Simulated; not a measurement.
# Simulated STM of Pb(332)

Wanted: filled- and empty-state images of Pb(332).

Main program and level: unnamed code; plane-wave DFT, PBE, built-in PAW, in the first sound run; inputs show where later runs differ.

## (1) Starting point

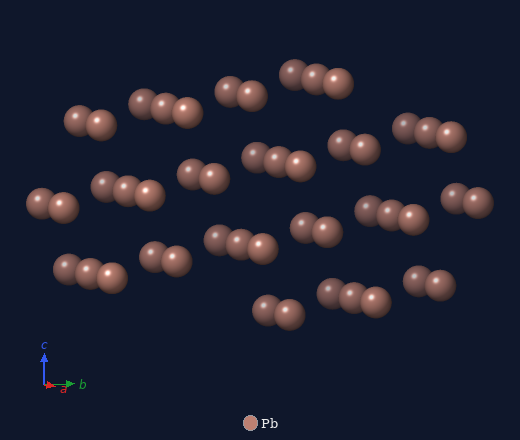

Start, viewed from the side, with the c axis up; lead pink. 2×1×1 cells are drawn. Some periodic images of atoms are drawn too.

The cell holds 18 atoms: 18 Pb. Its edges and angles: a = 3.500 Å, b = 16.417 Å, c = 25.970 Å, α = 90.0°, β = 90.0°, γ = 90.0°. Vacuum lies along c.

## (2) Relaxation

The structure is relaxed first, because levels and dipoles at a surface follow the positions of the outer atoms.

The input, input.yaml:

```yaml
crystal:
  lattice:
    - [3.50017857, 0.0, 0.0]
    - [0.0, 16.41729271, 0.0]
    - [0.0, 0.0, 25.9704201407]
  atoms:
    - { symbol: Pb, position: [0.5, 0.54545455, 0.3272954367] }
    - { symbol: Pb, position: [0.0, 0.72727273, 0.3476136206] }
    - { symbol: Pb, position: [0.5, 0.90909091, 0.3679318045] }
    - { symbol: Pb, position: [0.0, 0.09090909, 0.3882499884] }
    - { symbol: Pb, position: [0.5, 0.27272727, 0.4085681723] }
    - { symbol: Pb, position: [0.0, 0.45454545, 0.4288863563] }
    - { symbol: Pb, position: [0.5, 0.63636364, 0.4492045402] }
    - { symbol: Pb, position: [0.0, 0.81818182, 0.4695227241] }
    - { symbol: Pb, position: [0.5, 0.0, 0.489840908] }
    - { symbol: Pb, position: [0.0, 0.18181818, 0.510159092] }
    - { symbol: Pb, position: [0.5, 0.36363636, 0.5304772759] }
    - { symbol: Pb, position: [0.0, 0.54545455, 0.5507954598] }
    - { symbol: Pb, position: [0.5, 0.72727273, 0.5711136437] }
    - { symbol: Pb, position: [0.0, 0.90909091, 0.5914318277] }
    - { symbol: Pb, position: [0.5, 0.09090909, 0.6117500116] }
    - { symbol: Pb, position: [0.0, 0.27272727, 0.6320681955] }
    - { symbol: Pb, position: [0.5, 0.45454545, 0.6523863794] }
    - { symbol: Pb, position: [0.0, 0.63636364, 0.6727045633] }
kpoints:
  mp_grid: { grid: [8, 2, 1] }
hamiltonian:
  xc: pbe
scf:
  occupations: { method: fermi_dirac, width: 0.1 }
  convergence: { dr2_threshold: 1.0e-08 }
efield:
  axis: 3
  dipole_correction: true
  ramp_position: 0.97
  ramp_width: 0.06
relax:
  f_tol: 0.015
  max_steps: 90
  constraints: [{ sites: [0, 1, 2, 3, 4, 5] }]
output:
  write_potential: true
  write_density: true
  volumetric_format: npy
```

Started as:

```bash
$ dft run input.yaml --threads 8 --pin off --max-ram 12288MiB --backend cpu --events-out ev --progress --plain --runs-dir out
```

Numbers of over 12 decimals in the logs are rounded to 6 here.

What it wrote:

```text
Engine: dft, aarch64-unknown-linux-gnu
Pseudopotentials: kind: paw
Pseudopotential: Pb, paw, valence charge 14, recommended cutoff 420 eV (normal), Pb.paw
Functional definition: PBE
  parameter kappa = 0.804
  parameter beta = 0.066725
  exchange = pbe_x(kappa = kappa, mu = beta*pi^2/3)
  correlation = pbe_c(beta = beta)
Crystal: 18 atoms, lattice volume = 1492.350 Å³
Basis set: ecut = 420 eV, 29147 PW (Γ), exchange–correlation on 48×240×360 points (8 copies of the dense FFT grid, shifted against one another)
Bands: 152, of which v1, the nominal top of the filled ones, is band 126 counted from 1 (125 counted from 0)
Symmetry: 2 space group operations
k-points: 10 of 16
Non-local potential: Pb, projectors of the file, l = 0: 2, l = 1: 2, l = 2: 2, l = 3: 2
PAW form: soft (Blöchl's): semilocal exchange-correlation on the pseudo side does not see the compensation charge
PAW one-centre angular grid: Pb, 590 points (default); XC on 64 Gauss nodes
Initial density: superposition of atomic densities (neutral atoms: chi_scale 0, normalization atom), corrected by the library's trained network
Initial wavefunctions: pseudopotential atomic-orbital guess
Functional: x = pbe(κ = 0.804, μ = 0.219515), c = pbe(β = 0.066725)
SCF iter   1: F=—  HF=-214313.274827 eV  |F-HF|=—  |Δ(HF+E_count)|=         —  Δρ=1.03e-3  dr2=5.89e-2  ethr=1.77e-3  p=-0.000 e·Å  D=-4.11e-11 V/Å  ΔV_dip=0.00 eV  dr2_dipole=9.42e-11  V_vac-E_F(+/−)=3.69/3.69 eV  ⟨swp⟩=7.8  Hψ=6201  notcnv=0  defer=1
efield: sawtooth ramp at fractional position 0.9700 (set: `efield.ramp_position`, or a place that a band, a saddle search or an elastic batch's reference lends), width 0.0600; the density the first Hamiltonian is built on has a dipole p = -0.000 e·Å; the dipole correction subtracts the counter field D = -4.11e-11 V/Å, which shifts the + side's vacuum level by +0.00 eV against the − side's; the planar-averaged density in the ramp window peaks in size at 7.5e-6 e/Å³
preconditioner: auto → LDOS  [metal: Δε(μ)=0.027 eV  Ē_g=15.628 eV  σ=0.100 eV  W_gap=0.07  n_scr=200 (ndim 8)  ℏωp=15.3 eV  f_vac=0.575  D(μ)=10.13/eV (n_scr^D=40)  β→1.0]
SCF iter   2: F=—  HF=-214313.277279 eV  |F-HF|=—  |Δ(HF+E_count)|=   2.45e-3  Δρ=4.26e-4  dr2=3.76e-3  ethr=2.34e-5  p=-0.000 e·Å  D=-7.16e-7 V/Å  ΔV_dip=0.00 eV  dr2_dipole=7.89e-9  V_vac-E_F(+/−)=3.76/3.76 eV  ⟨swp⟩=2.3  Hψ=3297  notcnv=0  defer=27
SCF iter   3: F=—  HF=-214313.277970 eV  |F-HF|=—  |Δ(HF+E_count)|=   6.91e-4  Δρ=2.85e-4  dr2=2.08e-3  ethr=1.49e-6  p=-0.000 e·Å  D=-2.24e-6 V/Å  ΔV_dip=0.00 eV  dr2_dipole=3.89e-9  V_vac-E_F(+/−)=3.78/3.78 eV  ⟨swp⟩=2.0  Hψ=2829  notcnv=0  defer=27
SCF iter   4: F=—  HF=-214313.277463 eV  |F-HF|=—  |Δ(HF+E_count)|=   5.07e-4  Δρ=4.33e-5  dr2=4.88e-5  ethr=8.25e-7  p=-0.000 e·Å  D=-4.47e-7 V/Å  ΔV_dip=0.00 eV  dr2_dipole=1.66e-11  V_vac-E_F(+/−)=3.78/3.78 eV  ⟨swp⟩=2.0  Hψ=2754  notcnv=0  defer=27
SCF iter   5: F=—  HF=-214313.277413 eV  |F-HF|=—  |Δ(HF+E_count)|=   5.02e-5  Δρ=1.77e-5  dr2=6.94e-6  ethr=1.93e-8  p=-0.000 e·Å  D=-2.25e-7 V/Å  ΔV_dip=0.00 eV  dr2_dipole=9.56e-12  V_vac-E_F(+/−)=3.78/3.78 eV  ⟨swp⟩=2.0  Hψ=2787  notcnv=0  defer=27
SCF iter   6: F=—  HF=-214313.277393 eV  |F-HF|=—  |Δ(HF+E_count)|=   2.01e-5  Δρ=4.50e-6  dr2=5.27e-7  ethr=2.75e-9  p=0.000 e·Å  D=5.85e-8 V/Å  ΔV_dip=-0.00 eV  dr2_dipole=1.39e-12  V_vac-E_F(+/−)=3.79/3.79 eV  ⟨swp⟩=2.0  Hψ=2802  notcnv=0  defer=27
SCF iter   7: F=—  HF=-214313.277393 eV  |F-HF|=—  |Δ(HF+E_count)|=   2.57e-7  Δρ=1.38e-6  dr2=5.03e-8  ethr=2.09e-10  p=-0.000 e·Å  D=-1.30e-8 V/Å  ΔV_dip=0.00 eV  dr2_dipole=8.87e-14  V_vac-E_F(+/−)=3.79/3.79 eV  ⟨swp⟩=2.1  Hψ=2776  notcnv=0  defer=27
SCF iter   8: F=-214313.277393 eV  HF=-214313.277393 eV  |F-HF|=1.16e-8  |Δ(HF+E_count)|=   4.61e-8  Δρ=4.91e-7  dr2=5.34e-9  ethr=3.97e-12  p=0.000 e·Å  D=1.43e-8 V/Å  ΔV_dip=-0.00 eV  dr2_dipole=3.16e-15  V_vac-E_F(+/−)=3.79/3.79 eV  ⟨swp⟩=10.5  Hψ=10392  notcnv=0
SCF 1 converged in 8 iterations: F = -214313.277393 eV  dr2 = 5.34e-9
  greatest PAW one-centre occupation: 0.979 electrons in one spin orbital (limit 2), on the Pb atom at site 0 (counted from 0), in its partial waves of l = 2
relax step   1: F+E_penalty+E_count = -214313.27739323 eV  Δ(F+E_penalty+E_count) = +0.000e0 eV  max|allowed force component| = 2.922e-1 eV/Å  Δτ_max = 0.0000 Å  (8 SCF iters, accepted)
Initial density: handed on by an earlier stage of this run
Initial wavefunctions: those handed on with the density
iter 1 solved again at ethr=1.49e-5 eV; its pass at ethr=3.10e-3 eV (dr2=3.75e-2 eV) is discarded
SCF iter   1: F=—  HF=-214313.363932 eV  |F-HF|=—  |Δ(HF+E_count)|=         —  Δρ=7.51e-4  dr2=3.84e-2  ethr=1.49e-5  p=0.000 e·Å  D=2.50e-8 V/Å  ΔV_dip=-0.00 eV  dr2_dipole=3.53e-3  V_vac-E_F(+/−)=3.79/3.79 eV  ⟨swp⟩=2.0  Hψ=5434  notcnv=0  defer=34
efield: sawtooth ramp at fractional position 0.9700 (set: `efield.ramp_position`, or a place that a band, a saddle search or an elastic batch's reference lends), width 0.0600; the density the first Hamiltonian is built on has a dipole p = 0.000 e·Å; the dipole correction subtracts the counter field D = 2.50e-8 V/Å, which shifts the + side's vacuum level by -0.00 eV against the − side's; the planar-averaged density in the ramp window peaks in size at 1.6e-7 e/Å³
preconditioner: auto → LDOS  [metal: Δε(μ)=0.011 eV  Ē_g=15.633 eV  σ=0.100 eV  W_gap=0.03  n_scr=200 (ndim 8)  ℏωp=15.3 eV  f_vac=0.574  D(μ)=9.61/eV (n_scr^D=40)  β→1.0]
SCF iter   2: F=—  HF=-214313.360470 eV  |F-HF|=—  |Δ(HF+E_count)|=   3.46e-3  Δρ=3.32e-4  dr2=2.79e-3  ethr=1.49e-5  p=-0.007 e·Å  D=-8.09e-4 V/Å  ΔV_dip=0.02 eV  dr2_dipole=3.44e-6  V_vac-E_F(+/−)=3.82/3.80 eV  ⟨swp⟩=3.0  Hψ=2899  notcnv=0  defer=34
SCF iter   3: F=—  HF=-214313.360189 eV  |F-HF|=—  |Δ(HF+E_count)|=   2.81e-4  Δρ=1.78e-4  dr2=6.36e-4  ethr=1.11e-6  p=-0.004 e·Å  D=-4.63e-4 V/Å  ΔV_dip=0.01 eV  dr2_dipole=1.20e-6  V_vac-E_F(+/−)=3.81/3.80 eV  ⟨swp⟩=2.0  Hψ=2789  notcnv=0  defer=34
SCF iter   4: F=—  HF=-214313.360007 eV  |F-HF|=—  |Δ(HF+E_count)|=   1.82e-4  Δρ=2.89e-5  dr2=1.81e-5  ethr=2.52e-7  p=-0.004 e·Å  D=-4.36e-4 V/Å  ΔV_dip=0.01 eV  dr2_dipole=1.95e-8  V_vac-E_F(+/−)=3.81/3.80 eV  ⟨swp⟩=2.0  Hψ=2746  notcnv=0  defer=34
SCF iter   5: F=—  HF=-214313.359943 eV  |F-HF|=—  |Δ(HF+E_count)|=   6.37e-5  Δρ=1.12e-5  dr2=2.91e-6  ethr=7.20e-9  p=-0.003 e·Å  D=-3.94e-4 V/Å  ΔV_dip=0.01 eV  dr2_dipole=5.91e-8  V_vac-E_F(+/−)=3.81/3.80 eV  ⟨swp⟩=2.0  Hψ=2814  notcnv=0  defer=34
[...]
SCF 3 converged in 7 iterations: F = -214313.382476 eV  dr2 = 8.37e-9
relax step   3: F+E_penalty+E_count = -214313.38247552 eV  Δ(F+E_penalty+E_count) = -2.253e-2 eV  max|allowed force component| = 2.838e-2 eV/Å  Δτ_max = 0.1354 Å  (7 SCF iters, accepted)
[...]
relax step   4: F+E_penalty+E_count = -214313.38488439 eV  Δ(F+E_penalty+E_count) = -2.409e-3 eV  max|allowed force component| = 1.817e-2 eV/Å  Δτ_max = 0.0589 Å  (7 SCF iters, accepted)
[...]
relax step   5: F+E_penalty+E_count = -214313.38452476 eV  Δ(F+E_penalty+E_count) = +3.596e-4 eV  max|allowed force component| = 2.719e-2 eV/Å  Δτ_max = 0.0481 Å  (7 SCF iters, rejected (line search))
SCF iter   1: F=—  HF=-214313.385410 eV  |F-HF|=—  |Δ(HF+E_count)|=         —  Δρ=1.29e-4  dr2=5.16e-4  ethr=1.58e-6  p=-0.004 e·Å  D=-4.75e-4 V/Å  ΔV_dip=0.01 eV  dr2_dipole=4.15e-6  V_vac-E_F(+/−)=3.82/3.81 eV  ⟨swp⟩=4.4  Hψ=3974  notcnv=0  defer=37
efield: sawtooth ramp at fractional position 0.9700 (set: `efield.ramp_position`, or a place that a band, a saddle search or an elastic batch's reference lends), width 0.0600; the density the first Hamiltonian is built on has a dipole p = -0.004 e·Å; the dipole correction subtracts the counter field D = -4.75e-4 V/Å, which shifts the + side's vacuum level by +0.01 eV against the − side's; the planar-averaged density in the ramp window peaks in size at 2.9e-7 e/Å³
preconditioner: auto → LDOS  [metal: Δε(μ)=0.009 eV  Ē_g=15.632 eV  σ=0.100 eV  W_gap=0.02  n_scr=200 (ndim 8)  ℏωp=15.3 eV  f_vac=0.572  D(μ)=9.03/eV (n_scr^D=36)  β→1.0]
SCF iter   2: F=—  HF=-214313.385364 eV  |F-HF|=—  |Δ(HF+E_count)|=   4.62e-5  Δρ=5.37e-5  dr2=1.18e-4  ethr=2.05e-7  p=-0.004 e·Å  D=-4.27e-4 V/Å  ΔV_dip=0.01 eV  dr2_dipole=1.22e-5  V_vac-E_F(+/−)=3.82/3.81 eV  ⟨swp⟩=2.6  Hψ=2911  notcnv=0  defer=37
SCF iter   3: F=—  HF=-214313.385368 eV  |F-HF|=—  |Δ(HF+E_count)|=   4.25e-6  Δρ=2.60e-5  dr2=1.71e-5  ethr=4.69e-8  p=-0.004 e·Å  D=-4.30e-4 V/Å  ΔV_dip=0.01 eV  dr2_dipole=1.10e-8  V_vac-E_F(+/−)=3.82/3.81 eV  ⟨swp⟩=2.0  Hψ=2751  notcnv=0  defer=37
SCF iter   4: F=—  HF=-214313.385293 eV  |F-HF|=—  |Δ(HF+E_count)|=   7.57e-5  Δρ=4.16e-6  dr2=5.82e-7  ethr=6.78e-9  p=-0.004 e·Å  D=-4.33e-4 V/Å  ΔV_dip=0.01 eV  dr2_dipole=4.97e-8  V_vac-E_F(+/−)=3.82/3.81 eV  ⟨swp⟩=2.0  Hψ=2787  notcnv=0  defer=37
SCF iter   5: F=—  HF=-214313.385293 eV  |F-HF|=—  |Δ(HF+E_count)|=   1.53e-7  Δρ=1.62e-6  dr2=8.60e-8  ethr=2.31e-10  p=-0.004 e·Å  D=-4.26e-4 V/Å  ΔV_dip=0.01 eV  dr2_dipole=1.80e-10  V_vac-E_F(+/−)=3.82/3.81 eV  ⟨swp⟩=2.2  Hψ=2731  notcnv=0  defer=37
SCF iter   6: F=—  HF=-214313.385293 eV  |F-HF|=—  |Δ(HF+E_count)|=   2.94e-8  Δρ=6.23e-7  dr2=1.08e-8  ethr=3.41e-11  p=-0.004 e·Å  D=-4.26e-4 V/Å  ΔV_dip=0.01 eV  dr2_dipole=1.02e-9  V_vac-E_F(+/−)=3.82/3.81 eV  ⟨swp⟩=2.0  Hψ=2754  notcnv=0  defer=37
SCF iter   7: F=-214313.385293 eV  HF=-214313.385293 eV  |F-HF|=9.90e-10  |Δ(HF+E_count)|=   7.28e-9  Δρ=1.50e-7  dr2=4.96e-10  ethr=3.97e-12  p=-0.004 e·Å  D=-4.26e-4 V/Å  ΔV_dip=0.01 eV  dr2_dipole=4.01e-14  V_vac-E_F(+/−)=3.82/3.81 eV  ⟨swp⟩=9.4  Hψ=9857  notcnv=0
SCF 6 converged in 7 iterations: F = -214313.385293 eV  dr2 = 4.96e-10
relax step   6: F+E_penalty+E_count = -214313.38529284 eV  Δ(F+E_penalty+E_count) = -4.084e-4 eV  max|allowed force component| = 4.347e-3 eV/Å  Δτ_max = 0.0233 Å  (7 SCF iters, accepted)
NSCF: frozen V_eff on 10 k-points
the band table was solved once a step of the walk had ended and its energy, with any forces and stress, was formed, with the checks that follow a solve (6699 applications of the Hamiltonian). They found nothing against the state; the energy, forces and stress were not computed again (output.eigenvalues in the input reference)
SCF converged after 7 iterations
Free energy (F): -214313.385293 eV
Harris-Foulkes:  -214313.385293 eV  (|F-HF|=9.90e-10)
Internal energy: -214313.077190 eV  (E = F + TS)
E sigma→0 (E₀):  -214313.231242 eV
Entropy (-TS):   -0.308103 eV (-17.117 meV/atom)
Fermi energy:    1.588352 eV
Dipole field:    D = -0.000426 V/Å  (p = -0.003512 e·Å, saw-weighted, corrected)
Work function:   Φ+ = 3.8190 eV   Φ− = 3.8079 eV
Levels:          The Fermi level and band energies are counted from a zero that moves with the ramp; work functions are not
--- Per-component energies (eV) ---
  E_band       = -3002.976065
  E_kinetic    = 5188.980430
  E_local      = -190705.846144  (includes V_loc(G=0)·N_el)
  E_nonlocal   = 6291.111538
  E_hartree    = 92310.358460
  E_xc         = -3966.207042
  E_vxc        = -2373.973026  (∫ρ·V_xc dr)
  E_paw        = -187299.147013  (= ΣΔE_a)
  E_vpaw       = -6023.972274  (= ΣTr[D̂ρ^β])
  E_aug_tail   = 0.000863  (compensation charges beyond the density's cutoff)
  E_efield     = 0.000001  (sawtooth field / dipole correction)
  E_vefield    = 0.004709  (∫n·V_field dr)
  E_ewald      = 63867.671718
  E_smearing   = -0.308103  (= −TS)
  E_closure    = -0.000000  (closes the sum)
  Σ components = -214313.385293   (vs F -214313.385293, Δ=0.00e0)
--- Forces (eV/Å), atoms counted from 1 ---
  atom   1  Pb     0.00000000     0.09749725     0.22556562
  atom   2  Pb     0.00000000    -0.11100979    -0.12469744
  atom   3  Pb     0.00000000    -0.02096451     0.03816037
  atom   4  Pb     0.00000000     0.10842579     0.00995204
  atom   5  Pb     0.00000000    -0.10817145     0.01015677
  atom   6  Pb     0.00000000     0.02659886    -0.16091563
  atom   7  Pb     0.00000000     0.00095217     0.00101321
  atom   8  Pb     0.00000000     0.00127572    -0.00017438
  atom   9  Pb     0.00000000     0.00024221     0.00100682
  atom  10  Pb     0.00000000    -0.00111463     0.00240862
  atom  11  Pb     0.00000000    -0.00021551     0.00254905
  atom  12  Pb     0.00000000     0.00012421    -0.00224060
  atom  13  Pb     0.00000000     0.00434709    -0.00190248
  atom  14  Pb     0.00000000     0.00073258    -0.00148799
  atom  15  Pb     0.00000000     0.00042824    -0.00031216
  atom  16  Pb     0.00000000     0.00132159    -0.00209772
  atom  17  Pb     0.00000000    -0.00141829    -0.00074646
  atom  18  Pb     0.00000000     0.00094709     0.00376366
  max |Σ_I F_I| component: 1.39e-6 eV/Å
--- Band table (eV; the first three rows and the last of 10) ---
  k-point 0: bands = [... 122 lower, 1.7296, 1.9853, 2.2387, 2.3534, 2.4504, 2.6510, 2.9469, 3.0690, ... 22 higher]
  k-point 1: bands = [... 122 lower, 1.2892, 1.9159, 2.6809, 2.7966, 2.8487, 2.9643, 3.3579, 3.6900, ... 22 higher]
  k-point 2: bands = [... 122 lower, 1.6744, 1.8783, 2.1511, 2.2847, 2.4539, 2.7419, 2.8908, 2.9514, ... 22 higher]
  k-point 9: bands = [... 122 lower, 0.0058, 0.0149, 0.0372, 0.0459, 1.0958, 1.1328, 2.2102, 2.2430, ... 22 higher]
--- Relaxed structure (6 steps of the walk, 5 accepted, 0 SCFs on fresh bases) ---
  F+E_penalty+E_count = -214313.38529284 eV   max|allowed force component| = 4.347e-3 eV/Å
  atoms:
    - { symbol: Pb, position: [0.5, 0.545455, 0.3272954367] }
    - { symbol: Pb, position: [0.0, 0.727273, 0.3476136206] }
    - { symbol: Pb, position: [0.5, 0.90909091, 0.3679318045] }
    - { symbol: Pb, position: [0.0, 0.090909, 0.3882499884] }
    - { symbol: Pb, position: [0.5, 0.272727, 0.4085681723] }
    - { symbol: Pb, position: [0.0, 0.454545, 0.4288863563] }
    - { symbol: Pb, position: [0.5, 0.635046, 0.445842] }
    - { symbol: Pb, position: [0.0, 0.819082, 0.468187] }
    - { symbol: Pb, position: [0.5, 0.00408858, 0.489260] }
    - { symbol: Pb, position: [0.0, 0.191344, 0.511684] }
    - { symbol: Pb, position: [0.5, 0.375082, 0.536945] }
    - { symbol: Pb, position: [0.0, 0.558424, 0.557251] }
    - { symbol: Pb, position: [0.5, 0.739867, 0.578795] }
    - { symbol: Pb, position: [0.0, 0.925280, 0.592620] }
    - { symbol: Pb, position: [0.5, 0.102097, 0.613077] }
    - { symbol: Pb, position: [0.0, 0.285005, 0.634621] }
    - { symbol: Pb, position: [0.5, 0.467862, 0.659201] }
    - { symbol: Pb, position: [0.0, 0.643929, 0.674374] }
```

Run time: 5.7 min. Hardware: 8 threads of Arm Neoverse N1, shared host; peak memory 7.5 GiB; 43 min of CPU time.

The steps of the relaxation:

```tsv
step	energy less that of the first step (eV)	largest force component (eV/Å)
1	0.0000	0.2922
2	-0.0826	0.1034
3	-0.1051	0.0284
4	-0.1075	0.0182
5	-0.1071	0.0272
6	-0.1079	0.0043
```

Relaxation step 5 was tried and not accepted.

Forces are held to the 2 operations that the run works with; a distortion that breaks them can't arise in this run.

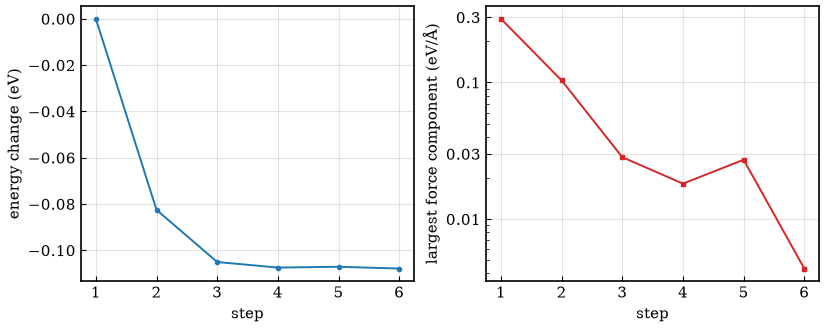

Energy and largest force along the relaxation.

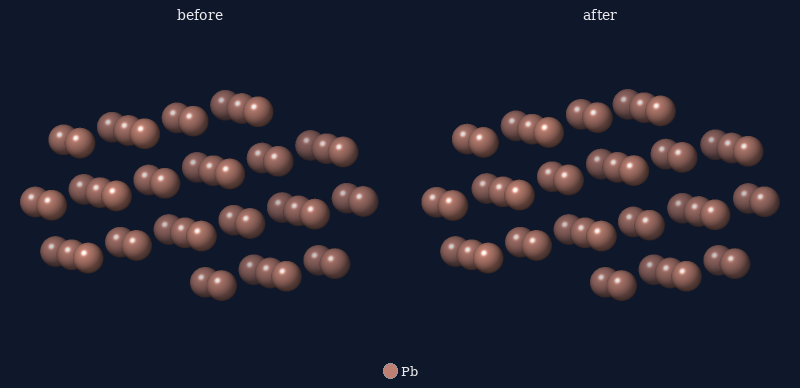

Before and after, at one scale.

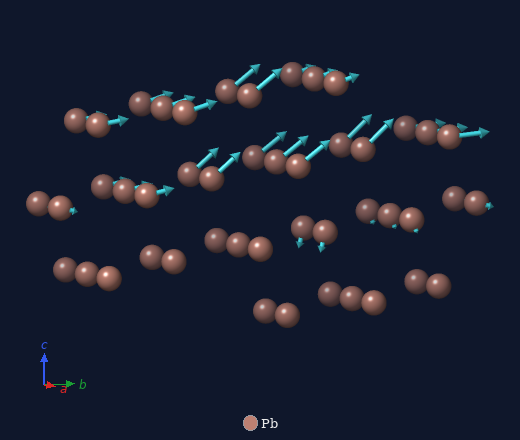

Displacements in the relaxation, exaggerated; the longest in the cell stands for 0.29 Å. 2×1×1 cells are drawn. Some periodic images of atoms are drawn too.

The atoms that moved most (Å):

```tsv
atom	dx	dy	dz	length
Pb13	0.000	0.207	0.199	0.287
Pb17	0.000	0.219	0.177	0.281
Pb12	0.000	0.213	0.168	0.271
Pb14	0.000	0.266	0.031	0.268
Pb11	0.000	0.188	0.168	0.252
Pb16	0.000	0.202	0.066	0.212
Pb15	0.000	0.184	0.034	0.187
Pb10	0.000	0.156	0.040	0.161
```

Numbers from this step:

```
energy at zero smearing   : -214313.2312 eV
work function, upper face : 3.819 eV
dipole along the normal   : -0.003512 e·Å
```

The relaxation took 6 steps and lowered the energy by 0.11 eV; the largest force on the free atoms ends at 0.0043 eV/Å.

The work function of the upper face is 3.82 eV.

[end of part 1 of 3]

[Logs are printed without paths, hosts, clocks, repeated set-up lines and the standing remarks that a program may print on its own settings, such as how far it seeks lower states.]

[Hosts, paths, dates, database ids (printed as entryN), source tags and the programs' standing remarks are cut or masked in the printed files.]
